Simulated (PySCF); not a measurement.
C6H7ClOSi (SMILES CC(=O)C1=CC=C(Cl)[SiH2]1)

```yaml
atoms:
  - { symbol: C, position_ang: [-2.6358, 0.2390, 0.0326] }
  - { symbol: C, position_ang: [-1.4942, -0.7490, 0.0571] }
  - { symbol: O, position_ang: [-1.6780, -1.9518, 0.0973] }
  - { symbol: C, position_ang: [-0.1355, -0.2317, 0.0314] }
  - { symbol: C, position_ang: [0.2691, 1.0581, -0.0148] }
  - { symbol: C, position_ang: [1.6924, 1.2903, -0.0322] }
  - { symbol: C, position_ang: [2.4483, 0.1777, -0.0015] }
  - { symbol: Cl, position_ang: [4.1537, 0.2253, -0.0188] }
  - { symbol: Si, position_ang: [1.3539, -1.3950, 0.0597] }
  - { symbol: H, position_ang: [-2.5709, 0.8998, 0.8943] }
  - { symbol: H, position_ang: [-2.5833, 0.8424, -0.8711] }
  - { symbol: H, position_ang: [-3.5824, -0.2942, 0.0566] }
  - { symbol: H, position_ang: [-0.4018, 1.9049, -0.0406] }
  - { symbol: H, position_ang: [2.0839, 2.2959, -0.0681] }
  - { symbol: H, position_ang: [1.5461, -2.1114, 1.3144] }
  - { symbol: H, position_ang: [1.5269, -2.1913, -1.1487] }
```

Geometry: GFN2-xTB.

The calculation used PySCF, CAM-B3LYP/def2-SVPD, SCF density, gas phase.

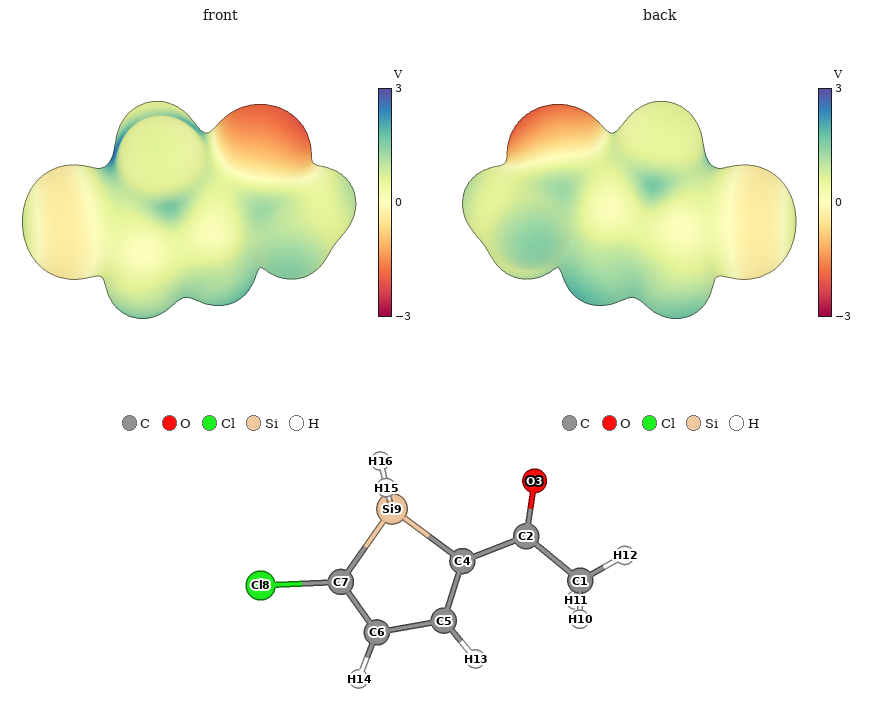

Figure 1. The electrostatic potential painted on the density surface at 0.004 e/bohr³, seen from the front and from behind; the colour scale runs from red (negative) to blue (positive). The bare structure is drawn below in the same view.

### Where is the surface potential most negative and most positive?

The most negative region (about −2.0 V) lies over O3, the most positive (about +2.3 V) over Si9. Cl8 shows a σ-hole: about +0.9 V at the tip opposite its bond, against about −0.3 V on its flanks. O3 is a likely acceptor of a hydrogen bond.

### How polar is the molecule by this calculation?

Its dipole moment is 3.09 D.

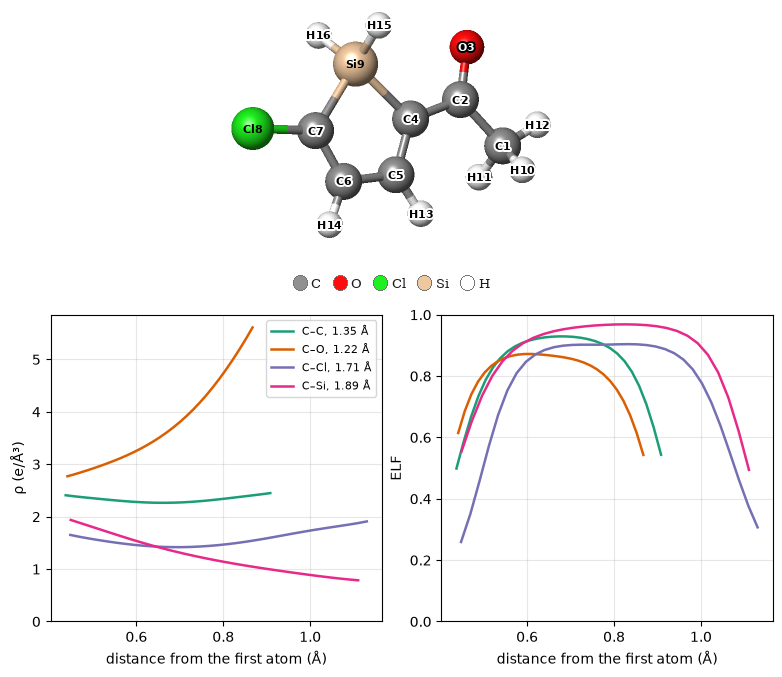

Figure 2. Total electron density and electron localisation function along straight lines between neighbouring atoms. The curves leave out the atomic cores. The structure is drawn too.

### What kind of bonding do the profiles show?

C–C (1.35 Å): ρ is about 2.3 e/Å³ halfway; the ELF peaks at about 0.95 between the atoms (a covalent bond).
C–O (1.22 Å): ρ is about 3.3 e/Å³ halfway; the ELF peaks at about 0.85 between the atoms; a multiple bond.
C–Cl (1.71 Å): ρ at the midpoint is about 1.5 e/Å³; the ELF peaks at about 0.90 between the atoms; localised, covalent bonding.
C–Si (1.89 Å): ρ is about 0.95 e/Å³ halfway; the ELF peaks at about 0.95 between the atoms; a shared electron pair.

The TDDFT CAM-B3LYP/def2-SVPD run behind this (16 atoms in its input) took 88 s of wall time on one thread of Intel Xeon Platinum 8259CL, with a peak memory of 1.1 GiB. The host was shared with other jobs, which can slow a run.
